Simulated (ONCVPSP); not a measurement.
**An ONCV potential for Ir, from input to tests**

Do these settings give a usable potential? It is generated, then checked for transferability, scattering, ghosts and hardness.

The numbers are computed with ONCVPSP 4.0.1.1 (patched build) (PBEsol, scalar-relativistic, spin-unpolarised reference atom).

## Step 1: Settings

Typed settings, in words:

```
element                 : iridium (Ir, Z = 77)
type                    : optimised norm-conserving Vanderbilt (ONCV)
frozen core             : [Kr] 4d10
valence charge          : 31
reference configuration : 4f14 5s2 5p6 5d7.5 6s1.5
partial waves           : 5s+6s: rc 1.60 bohr, ncon 4, nbas 7, qcut 8.8 1/bohr, 2 projectors; 5p: rc 1.80 bohr, ncon 4, nbas 8, qcut 7.7 1/bohr, 1 projector; 5d: rc 2.05 bohr, ncon 5, nbas 9, qcut 7.2 1/bohr, 2 projectors, debl 1.7 Ha; 4f: rc 0.95 bohr, ncon 3, nbas 7, qcut 15.4 1/bohr, local
local potential         : the f channel
core correction         : polynomial model core, fcfact 0.4
```

An earlier all-electron run gives the scale for the radii.

All-electron outer shells of the reference configuration (PBEsol, scalar-relativistic, ld1.x):

| shell | level (eV) | outermost node (bohr) | outermost maximum (bohr) |
| --- | --- | --- | --- |
| 4d | -289.46 | 0.21 | 0.42 |
| 5s | -96.72 | 0.50 | 0.89 |
| 4f | -60.88 | – | 0.39 |
| 5p | -53.49 | 0.54 | 1.01 |
| 5d | -6.28 | 0.59 | 1.31 |
| 6s | -5.97 | 1.17 | 2.41 |
| 6p | -1.01 | 1.40 | 3.56 |

## Step 2: The generation run

Input file Ir.dat:

```
# ATOM AND REFERENCE CONFIGURATION
# atsym  z   nc   nv     iexc    psfile
  Ir 77.00    9    5  -116133      upf
#
#   n    l    f
    1    0    2.00
    2    0    2.00
    2    1    6.00
    3    0    2.00
    3    1    6.00
    3    2   10.00
    4    0    2.00
    4    1    6.00
    4    2   10.00
    4    3   14.00
    5    0    2.00
    5    1    6.00
    5    2    7.50
    6    0    1.50
#
# PSEUDOPOTENTIAL AND OPTIMIZATION
# lmax
    3
#
#   l,   rc,      ep,       ncon, nbas, qcut
    0    1.60    0.00    4    7    8.80
    1    1.80    0.00    4    8    7.70
    2    2.05    0.00    5    9    7.20
    3    0.95    0.00    3    7   15.40
#
# LOCAL POTENTIAL
# lloc, lpopt,  rc(5),   dvloc0
    3    5    0.95    0.00
#
# VANDERBILT-KLEINMAN-BYLANDER PROJECTORs
# l, nproj, debl
    0    2    0.40
    1    1    0.70
    2    2    1.70
    3    0    2.90
#
# MODEL CORE CHARGE
# icmod, fcfact, rcfact
    1    0.40    0.00
#
# LOG DERIVATIVE ANALYSIS
# epsh1, epsh2, depsh
   -5.00    5.00    0.04
#
# OUTPUT GRID
# rlmax, drl
    6.00    0.01
#
# TEST CONFIGURATIONS
# ncnf
    4
# nvcnf
#   n    l    f
    5
    4    3   14.00
    5    0    2.00
    5    1    6.00
    5    2    7.00
    6    0    2.00
#
    5
    4    3   14.00
    5    0    2.00
    5    1    6.00
    5    2    7.00
    6    0    1.00
#
    5
    4    3   14.00
    5    0    2.00
    5    1    6.00
    5    2    7.00
    6    0    0.00
#
    5
    4    3   14.00
    5    0    2.00
    5    1    6.00
    5    2    8.00
    6    0    0.00
#
```

The run is started by

```
$ oncvpsp.x < Ir.dat > Ir.out
```

Output in Ir.out (without the consistency checks and plot data):

```text
ONCVPSP  (Optimized Norm-Conservinng Vanderbilt PSeudopotential)
scalar-relativistic version 4.0.1.1, modified

#   n    l    f        energy (Ha)
    1    0    2.00    -2.7969939E+03
    2    0    2.00    -4.8925439E+02
    2    1    6.00    -4.2503455E+02
    3    0    2.00    -1.1438711E+02
    3    1    6.00    -9.5613361E+01
    3    2   10.00    -7.4953873E+01
    4    0    2.00    -2.4350644E+01
    4    1    6.00    -1.8193841E+01
    4    2   10.00    -1.0637403E+01
    4    3   14.00    -2.2371593E+00
    5    0    2.00    -3.5545070E+00
    5    1    6.00    -1.9656734E+00
    5    2    7.50    -2.3093230E-01
    6    0    1.50    -2.1953930E-01

Reference configufation results
  iterations    29
  all-electron total energy (Ha)   -1.78225133D+04

Begin loop to  construct optimized pseudo wave functions
and semi-local pseudopoentials for all angular momenta

Calculating optimized projector #   1

 for l=   0

    Fraction of norm inside rc  0.959374
    Optimizing pswf for qcut=   8.81 a_B^-1,  ecut=  38.83 Ha
    Residual kinetic energy error=  3.86D-07 Ha

    Energy error per electron        Cutoff
         Ha          eV             Ha
         0.01000     0.27211       19.93
         0.00100     0.02721       25.63
         0.00010     0.00272       29.91
         0.00001     0.00027       33.47

Calculating optimized projector #   2

 for l=   0

    Fraction of norm inside rc  0.067483
    Optimizing pswf for qcut=   8.81 a_B^-1,  ecut=  38.83 Ha
    Residual kinetic energy error=  3.92D-07 Ha

    Energy error per electron        Cutoff
         Ha          eV             Ha
         0.01000     0.27211       16.64
         0.00100     0.02721       24.01
         0.00010     0.00272       29.44
         0.00001     0.00027       33.69

Calculating optimized projector #   1

 for l=   1

    Fraction of norm inside rc  0.941002
    Optimizing pswf for qcut=   7.70 a_B^-1,  ecut=  29.67 Ha
    Residual kinetic energy error=  2.91D-07 Ha

    Energy error per electron        Cutoff
         Ha          eV             Ha
         0.01000     0.27211       10.73
         0.00100     0.02721       13.44
         0.00010     0.00272       16.15
         0.00001     0.00027       23.63

   Wellstate for l =  2  n =  7
     eigenvalue =   1.4691
     asymptotic potential =   1.9691
     half-point radius =  4.7150

Calculating optimized projector #   1

 for l=   2

    Fraction of norm inside rc  0.720720
    Optimizing pswf for qcut=   7.20 a_B^-1,  ecut=  25.94 Ha
    Residual kinetic energy error=  1.19D-06 Ha

    Energy error per electron        Cutoff
         Ha          eV             Ha
         0.01000     0.27211       13.73
         0.00100     0.02721       17.83
         0.00010     0.00272       21.16
         0.00001     0.00027       23.64

Calculating optimized projector #   2

 for l=   2

    Fraction of norm inside rc  0.100156
    Optimizing pswf for qcut=   7.20 a_B^-1,  ecut=  25.94 Ha
    Residual kinetic energy error=  1.66D-06 Ha

    Energy error per electron        Cutoff
         Ha          eV             Ha
         0.01000     0.27211       13.03
         0.00100     0.02721       17.38
         0.00010     0.00272       21.08
         0.00001     0.00027       23.90

Calculating optimized projector #   1

 for l=   3

    Fraction of norm inside rc  0.932631
    Optimizing pswf for qcut=  15.40 a_B^-1,  ecut= 118.59 Ha
    Residual kinetic energy error=  1.00D-03 Ha

    Energy error per electron        Cutoff
         Ha          eV             Ha
         0.01000     0.27211      105.81
         0.00100     0.02721      119.09
         0.00010     0.00272      339.00

Construct Vanderbilt / Kleinmman-Bylander projectors

B matrix Hermiticity error, ll=   0
   1   2    5.3232E-04

  Orthonormal projector coefficients  4.9890E+01  3.1589E+01

B matrix Hermiticity error, ll=   2
   1   2   -1.6555E-04

  Orthonormal projector coefficients  3.6998E+01  7.1006E+00

Model core correction analysis
  based on d2Exc/dn_idn_j

d2excae - all-electron derivatives

   -2.825554D-02   -1.128898D-02   -7.830691D-03   -2.933936D-03
   -8.183603D-04
   -1.128885D-02   -2.859661D-02   -2.477344D-02   -1.182504D-02
   -1.508195D-03
   -7.831160D-03   -2.478118D-02   -2.431772D-02   -1.452937D-02
   -1.795720D-03
   -2.940157D-03   -1.191124D-02   -1.473270D-02   -1.356666D-02
   -2.923586D-03
   -8.283931D-04   -1.645501D-03   -2.187129D-03   -3.678104D-03
   -1.869706D-03

d2excps - pseudofunction derivatives with no core correction

   -4.884432D-02   -1.950036D-02   -1.327828D-02   -3.526611D-03
   -1.498013D-03
   -1.950042D-02   -2.730786D-02   -2.429282D-02   -1.231909D-02
   -1.440650D-03
   -1.327885D-02   -2.430057D-02   -2.361297D-02   -1.467502D-02
   -1.832789D-03
   -3.532848D-03   -1.240524D-02   -1.487833D-02   -1.389913D-02
   -2.946979D-03
   -1.508066D-03   -1.577893D-03   -2.224250D-03   -3.701474D-03
   -1.861669D-03

rms 2nd derivative error    4.992026E-03

Polynomial model core charge

d2excps - pseudofunction derivatives with core correction

   -3.160618D-02   -1.458003D-02   -1.037202D-02   -3.061575D-03
   -1.063141D-03
   -1.457997D-02   -2.459230D-02   -2.239448D-02   -1.183620D-02
   -1.243290D-03
   -1.037252D-02   -2.240218D-02   -2.230327D-02   -1.433316D-02
   -1.700148D-03
   -3.067800D-03   -1.192232D-02   -1.453645D-02   -1.381072D-02
   -2.917150D-03
   -1.073180D-03   -1.380523D-03   -2.091595D-03   -3.671625D-03
   -1.846614D-03

rms 2nd derivative error    1.762570E-03

Pseudoatom total energy -470.059466

Diagnostic tests using Vanderbilt-Kleinman-Bylander pseudopotentials
  1 or more projectors used as specified by nproj input data

   l    rcore       rmatch      e in        delta e   norm test  slope test

   0   1.6065241   1.6553017  -3.5545070   0.0000410   1.0002658   1.0002577
   0   1.6065241   1.6553017  -0.2195393   0.0000090   1.0000623   1.0000295

   1   1.8107015   1.8656783  -1.9656734  -0.0000006   0.9999985   0.9999973

   2   2.0530733   2.1154091  -0.2309323   0.0000018   1.0000823   1.0000970
   2   2.0530733   2.1154091   1.4690677   0.0000318   1.0002426   1.0002426

   3   0.9546912   0.9836777  -2.2371593  -0.0001629   0.9998771   0.9998950

 Testing for bound ghosts
   n   l    E NL Schr. Eq   E Basis Diag.   E Cutoff

       0                      -23.086187     73.93  WARNING - GHOST(-)
   1   0       -3.554466       -3.524440     73.93
   2   0       -0.219530       -0.166592     73.93

       1                       -5.820680     68.46  WARNING - GHOST(-)
   2   1       -1.965674       -1.930279     68.46

   3   2       -0.230930       -0.226314    105.21

 Testing for highly-localized positive-energy ghosts
       l    <radius>/rc     E Basis Diag.   E Cutoff

       0        0.780133       65.623509     73.93  WARNING - GHOST(+)

       2        0.600158       10.760960    105.21  WARNING - GHOST(+)

Test configuration 0

   n   l     f        eae           eps        diff
   1   0  2.0000-2796.99394399
   2   0  2.0000 -489.25439010
   2   1  6.0000 -425.03455147
   3   0  2.0000 -114.38711348
   3   1  6.0000  -95.61336087
   3   2 10.0000  -74.95387284
   4   0  2.0000  -24.35064390
   4   1  6.0000  -18.19384087
   4   2 10.0000  -10.63740302
   4   3 14.0000   -2.23715928   -2.23732215   -1.63D-04
   5   0  2.0000   -3.55450701   -3.55446599    4.10D-05
   5   1  6.0000   -1.96567337   -1.96567395   -5.82D-07
   5   2  7.5000   -0.23093230   -0.23093046    1.84D-06
   6   0  1.5000   -0.21953930   -0.21953031    8.99D-06

    Total energies and differences
      AE_ref= -1.78225133D+04  AE_tst= -1.78225133D+04  dif=  0.00D+00
      PS_ref= -4.70059466D+02  PS_tst= -4.70059466D+02  dif=  2.56D-12
      PSP excitation error= -2.56D-12

Test configuration 1

   n   l     f        eae           eps        diff
   1   0  2.0000-2797.04286189
   2   0  2.0000 -489.30546027
   2   1  6.0000 -425.08556235
   3   0  2.0000 -114.43757125
   3   1  6.0000  -95.66381493
   3   2 10.0000  -75.00453852
   4   0  2.0000  -24.40083712
   4   1  6.0000  -18.24405828
   4   2 10.0000  -10.68770836
   4   3 14.0000   -2.28732697   -2.28480982    2.52D-03
   5   0  2.0000   -3.60282958   -3.60198203    8.48D-04
   5   1  6.0000   -2.01094417   -2.01064781    2.96D-04
   5   2  7.0000   -0.26371846   -0.26378058   -6.21D-05
   6   0  2.0000   -0.23428292   -0.23422516    5.78D-05

    Total energies and differences
      AE_ref= -1.78225133D+04  AE_tst= -1.78225031D+04  dif=  1.02D-02
      PS_ref= -4.70059466D+02  PS_tst= -4.70049284D+02  dif=  1.02D-02
      PSP excitation error=  3.71D-05

Test configuration 2

   n   l     f        eae           eps        diff
   1   0  2.0000-2797.35000062
   2   0  2.0000 -489.61024454
   2   1  6.0000 -425.39040683
   3   0  2.0000 -114.74279977
   3   1  6.0000  -95.96904681
   3   2 10.0000  -75.30957565
   4   0  2.0000  -24.70632355
   4   1  6.0000  -18.54951950
   4   2 10.0000  -10.99307103
   4   3 14.0000   -2.59271114   -2.59288119   -1.70D-04
   5   0  2.0000   -3.90897825   -3.90891689    6.14D-05
   5   1  6.0000   -2.31816123   -2.31815379    7.44D-06
   5   2  7.0000   -0.56467799   -0.56467126    6.73D-06
   6   0  1.0000   -0.50033700   -0.50033466    2.34D-06

    Total energies and differences
      AE_ref= -1.78225133D+04  AE_tst= -1.78221382D+04  dif=  3.75D-01
      PS_ref= -4.70059466D+02  PS_tst= -4.69684310D+02  dif=  3.75D-01
      PSP excitation error= -5.90D-05

Test configuration 3

   n   l     f        eae           eps        diff
   1   0  2.0000-2797.69684865
   2   0  2.0000 -489.95387884
   2   1  6.0000 -425.73413189
   3   0  2.0000 -115.08673252
   3   1  6.0000  -96.31298425
   3   2 10.0000  -75.65329371
   4   0  2.0000  -25.05043961
   4   1  6.0000  -18.89358776
   4   2 10.0000  -11.33698778
   4   3 14.0000   -2.93654030   -2.94022682   -3.69D-03
   5   0  2.0000   -4.25288652   -4.25391330   -1.03D-03
   5   1  6.0000   -2.66250018   -2.66294112   -4.41D-04
   5   2  7.0000   -0.89820945   -0.89814873    6.07D-05

    Total energies and differences
      AE_ref= -1.78225133D+04  AE_tst= -1.78214952D+04  dif=  1.02D+00
      PS_ref= -4.70059466D+02  PS_tst= -4.69041047D+02  dif=  1.02D+00
      PSP excitation error= -3.38D-04

Test configuration 4

   n   l     f        eae           eps        diff
   1   0  2.0000-2797.24060239
   2   0  2.0000 -489.49630518
   2   1  6.0000 -425.27659157
   3   0  2.0000 -114.63019692
   3   1  6.0000  -95.85645181
   3   2 10.0000  -75.19652723
   4   0  2.0000  -24.59430207
   4   1  6.0000  -18.43744848
   4   2 10.0000  -10.88081570
   4   3 14.0000   -2.48076095   -2.48670552   -5.94D-03
   5   0  2.0000   -3.80105689   -3.80279080   -1.73D-03
   5   1  6.0000   -2.21689163   -2.21759932   -7.08D-04
   5   2  8.0000   -0.48902072   -0.48896360    5.71D-05

    Total energies and differences
      AE_ref= -1.78225133D+04  AE_tst= -1.78221841D+04  dif=  3.29D-01
      PS_ref= -4.70059466D+02  PS_tst= -4.69729993D+02  dif=  3.29D-01
      PSP excitation error= -3.24D-04
```

Wall time 6.1 s (1 thread of Intel Xeon Platinum 8375C at 2.90GHz, shared host).

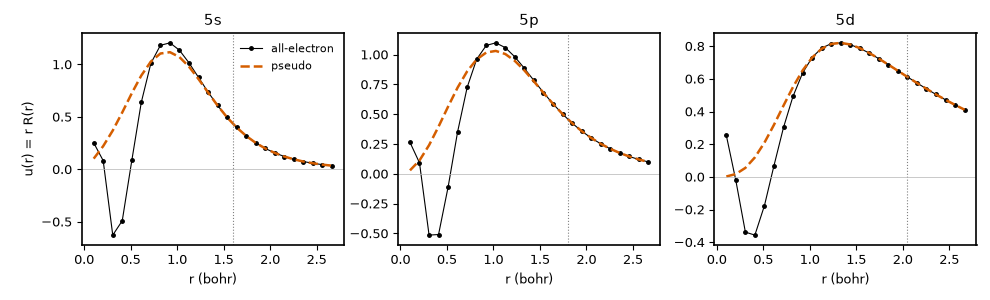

Bound waves of the atom and their pseudo partners (5s, 5p, 5d), with the matching radii dotted. The curves join 26 sampled radii, too few to resolve the innermost nodes.

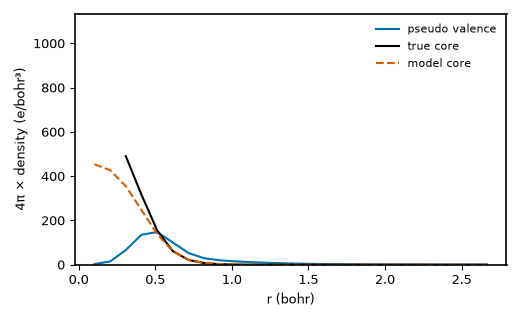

Valence density, true core and model core. The true core is left out near the nucleus, where the program caps it.

## Step 3: Transferability, from the output's test configurations

The tests as a table, with energies relative to 4f14 5s2 5p6 5d7.5 6s1.5.

```csv
valence configuration,charge,ΔE all-electron (eV),error AE − PS (meV)
4f14 5s2 5p6 5d7 6s2,0,0.278,+1.0
4f14 5s2 5p6 5d7 6s1,+1,10.207,-1.6
4f14 5s2 5p6 5d7 6s0,+2,27.703,-9.2
4f14 5s2 5p6 5d8 6s0,+1,8.957,-8.8
```

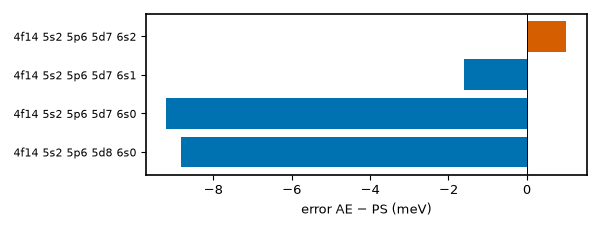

Error of the potential in each test configuration.

## Step 4: Does it scatter like the atom?

Taken from the files of the generation run. The phase is arctan(r·R′/R) of the radial function R, unwrapped, with energies in Ha. A pole is an energy at which the radial function vanishes at the test radius. The pseudo phase is shifted by a multiple of π to meet the all-electron one at the reference energy. Levels narrower than the energy grid can be missing from the poles. The last column is the largest difference on the grid between −0.5 and +0.5 Ha.

| channel | radius (bohr) | reference (Ha) | poles AE | poles PS | window around the reference with phases within 0.05 rad (Ha) | largest difference near zero (rad) |
| --- | --- | --- | --- | --- | --- | --- |
| s | 1.63 | -0.22 | -3.14 | -3.14 | the whole range | 0.000 |
| p | 1.83 | -1.97 | -1.59 | -1.59 | below 0.6 | 0.026 |
| d | 2.08 | -0.23 | 0.39 | 0.39 | the whole range | 0.000 |
| f | 0.97 | -2.24 | -1.36 | -1.12 | -2.7 to -1.1 | 0.124 |

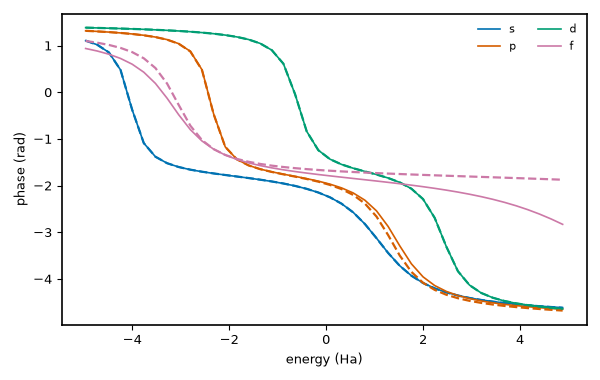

Phases by channel: all-electron solid, pseudo dashed.

## Step 5: Plane-wave cutoff and ghosts

From the same output: the cutoffs (Ha) at which the residual kinetic energy of the hardest occupied pseudo-wave falls to 1 and 0.1 mHa per electron are 119 Ha and 339 Ha.

The program's own ghost test: GHOST(-) flagged for s at -628.2 eV, p at -158.4 eV; GHOST(+) flagged for s at 1785.7 eV, d at 292.8 eV.

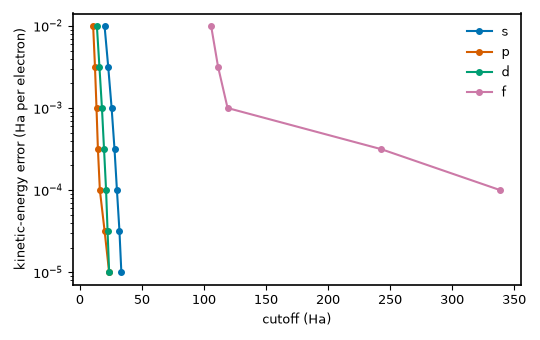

Convergence profile of the first projector's wave in each channel.

## Step 6: Results

| quantity | value |
| --- | --- |
| cutoffs for 1 and 0.1 mHa per electron, occupied waves | 119 Ha and 339 Ha |
| bound ghosts | s at -628.21 eV, p at -158.39 eV |
| GHOST(+) flags | d at 293 eV (1 near or above the test basis's cutoff) |
| largest test error (AE − PS) | -9.2 meV, for 4f14 5s2 5p6 5d7 6s0 |
| largest phase difference near zero energy, channels read | 0.124 rad |
| rms error of d²Exc/dn², without and with the model core | 4.99 and 1.76 mHa |

A bound ghost (s, p) makes it unfit for use: electrons can fall into a state that the atom doesn't have. Close by lies the frozen 4s level (-662.6 eV). By total energies transferability is good: the largest error is 9.2 meV on 27.7 eV, for 4f14 5s2 5p6 5d7 6s0. Atomic tests can pass in spite of a ghost, since they solve only for the levels asked. By its cutoff, 119 Ha for the looser tolerance, it is very hard. The tighter tolerance needs 339 Ha, and converged work needs a cutoff nearer that. At the looser tolerance the 4f wave is the slowest; 5s needs 26 Ha. Near zero energy the largest phase difference among the channels read is 0.12 rad, in the f channel. The program also flags highly localised states, GHOST(+) (d). These are tests on the free atom; a crystal test is still owed.
